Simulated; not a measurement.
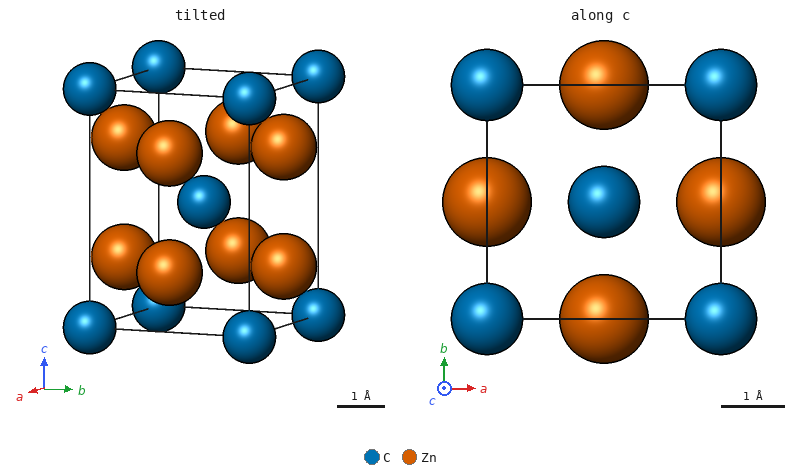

The crystal in a spheres-only representation, seen slightly off an axis and along the c axis. The edges of the conventional unit cell are marked.

Zn₂C, space group I4/mmm (No. 139), a = 3.722 Å, b = 3.722 Å, c = 5.156 Å, α = 90.00°, β = 90.00°, γ = 90.00°. The structure comes from a structure type filled with these elements by a generator (whether the compound takes this form wasn't checked). The cell was then strained or its atoms displaced on purpose. A calculation with the program used it as input.

This one geometry was computed with an electronic-structure code (DFT, plane waves, PAW) at three levels of theory: HSE06, r2SCAN and PBE. It was relaxed with r2SCAN and then strained.

**Which level gives the highest pressure at this volume, and what does that say about its equilibrium volume?**

Highest: PBE (-1.4 GPa), which points to the largest equilibrium volume. Lowest, with the smallest volume: r2SCAN (-5.5 GPa). Levels within 0.5 GPa of each other can't be told apart.

**How does the band gap change with the level of theory?**

PBE: a gap of 0.11 eV, direct; r2SCAN: a gap of 0.11 eV, direct; HSE06: a gap of 0.47 eV, direct.

**Collect the results in a table.**

| level | cutoff (eV) | k-mesh of the run's cell | gap (eV) | pressure (GPa) |
| --- | --- | --- | --- | --- |
| HSE06 | 420 | 6×6×6 | 0.47 | -4.1 |
| r2SCAN | 500 | 8×8×8 | 0.11 | -5.5 |
| PBE | 420 | 8×8×8 | 0.11 | -1.4 |

Gaps are taken on the k-mesh, the band path or extra points of each run.

Wall times with 3 atoms in the input: PBE single point, 0.78 s; r2SCAN single point, 2.1 s; HSE06 single point, 24 s. They ran on 4 threads (processor not recorded). Each time covers all that its run computed. The program was a development build.
